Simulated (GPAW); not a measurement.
# What passes: H₂ in line between two Al chains

The transmission of H₂ in line between two Al chains, at zero bias (LDA in GPAW, DZP basis). The grey steps count the channels that the perfect lead has open at each energy, the most that could pass. The atoms stand where they were built, without relaxation. Both spins are treated alike.

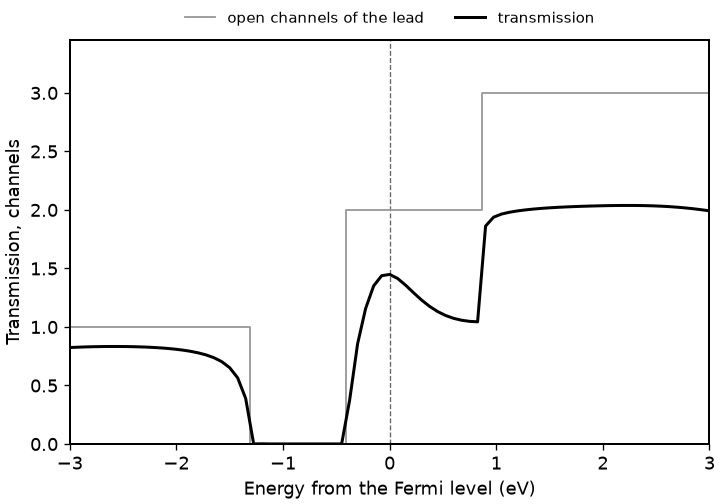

At the Fermi level the lead offers two channels for each spin, of which 1.45 get through. That makes a conductance of 1.45 G₀ (G₀ = 2e²/h) at low temperature; averaged over the energies that count at 500 K it is 1.42 G₀. The leads are straight, evenly spaced chains, which a free chain of such atoms needn't be.

Unless a measurement is named, the values are calculated.

Measured cost: 56 s on 2 threads of Intel Xeon 6975P-C (Granite Rapids), shared host (GPAW, transmission, LDA, LCAO, Al6H, 14 atoms, k-mesh 1×1×3, basis dzp, transverse mesh 1×1).
